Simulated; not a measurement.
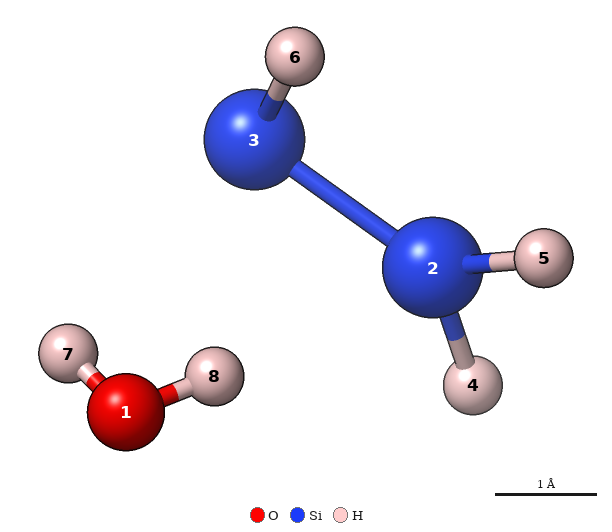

Atoms carry their numbers in the input. Charge −1, singlet. The computed structure is the end point of a PBE-D4/def2-SVPD optimisation. No frequency run is at hand to confirm it as a minimum.

**How are the neighbours of atom 2 arranged?**

Si2 has 3 neighbours (Si3 at 2.22, H4 at 1.52, H5 at 1.52 Å); the arrangement is trigonal planar.

**What is the geometry at O1?**

O1 has 2 neighbours (H7 at 0.98, H8 at 0.99 Å); the arrangement is bent.

**Describe the coordination of atom 3.**

Si3 has 2 neighbours (Si2 at 2.22, H6 at 1.56 Å); the arrangement is bent.

Run time: a run of the calculation behind this (8 atoms in its input) took 83 s of wall time on 2 threads of Arm Neoverse V2. The host was shared, so the time is rough. The program was a development build.
